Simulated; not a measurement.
**C4H6S (2,5-dihydrothiophene) at MP2/6-31G(d) (spherical functions)**

What is the vertical ionisation energy of C4H6S (2,5-dihydrothiophene) at MP2/6-31G* (spherical functions)? 

The calculation is run with an electronic-structure code.

59 further runs of the same task are left out: 59 set aside as unsound or not needed. Runs told in other sessions of the task aren't counted.

## (1) Starting point

C4H6S has 11 atoms, charge 0, and is taken as a singlet. As SMILES, `C1=CCSC1`. The coordinates come from a PBE0-D4/def2-TZVP relaxation. This is one conformer, not always the lowest.

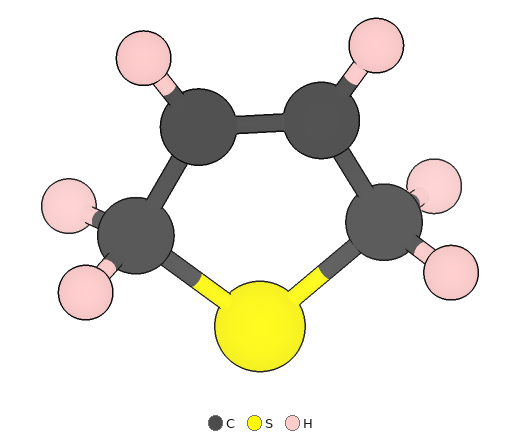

The structure, seen from a chosen angle (carbon dark grey, sulfur yellow, hydrogen pink).

## (2) The energy at MP2/6-31G(d) (spherical functions)

The input, job.yaml:

```yaml
crystal:
  periodic: [false, false, false]
  atoms:
    - {symbol: C, position_ang: [0.296770, 1.008890, -0.199060]}
    - {symbol: C, position_ang: [0.410020, 0.329960, 0.931960]}
    - {symbol: C, position_ang: [-0.090630, -1.075180, 0.931040]}
    - {symbol: S, position_ang: [-0.722310, -1.370020, -0.750060]}
    - {symbol: C, position_ang: [-0.319610, 0.297940, -1.356520]}
    - {symbol: H, position_ang: [0.627710, 2.036170, -0.309910]}
    - {symbol: H, position_ang: [0.842390, 0.748930, 1.834540]}
    - {symbol: H, position_ang: [0.705260, -1.789120, 1.163490]}
    - {symbol: H, position_ang: [-0.890310, -1.220880, 1.663500]}
    - {symbol: H, position_ang: [0.368070, 0.232880, -2.205080]}
    - {symbol: H, position_ang: [-1.227380, 0.800440, -1.703890]}
basis:
  gaussian:
    orbitals: 6-31G_st_-spherical.json
correlation:
  method: mp2
  frozen_orbitals: {C: 1, H: 0, S: 5}
accuracy: high
```

The basis set 6-31G* is read from a file made from the Basis Set Exchange's data (not shown).

Launch:

```console
dft run job.yaml --threads 1 --pin off --max-ram 3480MiB --events-out events.jsonl --progress --plain --runs-dir runs
```

Standard output:

```text
Warning: RAYON_NUM_THREADS=1 ignored (pool sized by the plan → 1); use --threads N
Functional definition: HF
  name "HF"
  exchange = exact_x
  correlation = 0
2142 factors; integrals over basis functions are off by at most 3.7e-9 eV
mean field evaluation 1: about -15031.0199 eV, gradient 2.4e1 eV
mean field evaluation 2: about -15031.0240 eV, gradient 2.4e1 eV
mean field evaluation 4: about -15032.9851 eV, gradient 2.7e0 eV
mean field evaluation 8: about -15033.0083 eV, gradient 4.5e-5 eV
mean field -15033.00833408 eV, -552.4528665384 hartree, gradient 2.4e-8 eV, S^2 0.000000; 0 other end points of the search recorded, 0 dependent functions left out
9 core orbitals not correlated: weight in the atoms' cores, before any rotation towards them, 1.000 or more for the frozen orbitals, at most 0.000 for the correlated occupied ones
reference -15033.00833408 eV, -552.4528665384 hartree; 14, 14 occupied and 63, 63 virtual orbitals, 2142 factors
second order -17.02730560 eV of doubles, -0.00000000 eV of singles
Total energy: -15050.03563968 eV, -553.0786084777 hartree
```

Wall time 3.9 s (1 thread of Arm Neoverse V2, shared host); peak memory 0.26 GiB.

## (3) The doublet cation

The input, in.yaml:

```yaml
crystal:
  periodic: [false, false, false]
  atoms:
    - {symbol: C, position_ang: [0.296770, 1.008890, -0.199060]}
    - {symbol: C, position_ang: [0.410020, 0.329960, 0.931960]}
    - {symbol: C, position_ang: [-0.090630, -1.075180, 0.931040]}
    - {symbol: S, position_ang: [-0.722310, -1.370020, -0.750060]}
    - {symbol: C, position_ang: [-0.319610, 0.297940, -1.356520]}
    - {symbol: H, position_ang: [0.627710, 2.036170, -0.309910]}
    - {symbol: H, position_ang: [0.842390, 0.748930, 1.834540]}
    - {symbol: H, position_ang: [0.705260, -1.789120, 1.163490]}
    - {symbol: H, position_ang: [-0.890310, -1.220880, 1.663500]}
    - {symbol: H, position_ang: [0.368070, 0.232880, -2.205080]}
    - {symbol: H, position_ang: [-1.227380, 0.800440, -1.703890]}
basis:
  gaussian:
    orbitals: 6-31G_st_-spherical.json
total_charge: 1
magnetization:
  spin_polarized: true
  initial_magnetization: 1
correlation:
  method: mp2
  frozen_orbitals: {C: 1, H: 0, S: 5}
accuracy: high
```

The basis set 6-31G* is read from a file made from the Basis Set Exchange's data (not shown).

Launch:

```console
dft run in.yaml --threads 1 --pin off --max-ram 3480MiB --events-out events.jsonl --progress --plain --runs-dir runs
```

Standard output:

```text
Warning: RAYON_NUM_THREADS=1 ignored (pool sized by the plan → 1); use --threads N
[... 4 set-up lines as earlier in the session ...]
2142 factors; integrals over basis functions are off by at most 3.7e-9 eV
mean field evaluation 1: about -15021.4913 eV, gradient 2.4e1 eV
mean field evaluation 2: about -15021.4962 eV, gradient 2.4e1 eV
mean field evaluation 4: about -15025.2037 eV, gradient 3.5e0 eV
mean field evaluation 8: about -15025.4910 eV, gradient 2.9e-1 eV
mean field evaluation 16: about -15024.2731 eV, gradient 6.5e0 eV
mean field evaluation 32: about -15024.6529 eV, gradient 7.3e-4 eV
mean field -15025.49384715 eV, -552.1767142374 hartree, gradient 1.4e-8 eV, S^2 0.763788; 4 other end points of the search recorded, 0 dependent functions left out
9 core orbitals not correlated: weight in the atoms' cores, before any rotation towards them, 1.000 or more for the frozen orbitals, at most 0.000 for the correlated occupied ones
reference -15025.49384715 eV, -552.1767142374 hartree; 14, 13 occupied and 63, 64 virtual orbitals, 2142 factors
second order -16.33921121 eV of doubles, -0.00000000 eV of singles
Total energy: -15041.83305836 eV, -552.7771691741 hartree
```

Run time: 6.6 s. Hardware: 1 thread of Arm Neoverse V2, shared host; peak memory 0.33 GiB.

## (4) What came out

At MP2/6-31G* (spherical functions), 9 core orbitals frozen:

| quantity | value |
| --- | --- |
| singlet C4H6S: total energy | -553.07861 Eh |
| singlet C4H6S: correlation energy (9 core orbitals frozen) | -625.7 mEh |
| doublet cation: total energy | -552.77717 Eh |
| doublet cation: correlation energy (9 core orbitals frozen) | -600.5 mEh |
| doublet cation: ⟨S²⟩ of the reference determinant | 0.764 |
| vertical ionisation energy (to the doublet cation) | 8.203 eV |

In words: The vertical ionisation energy comes to 8.20 eV (189 kcal/mol).
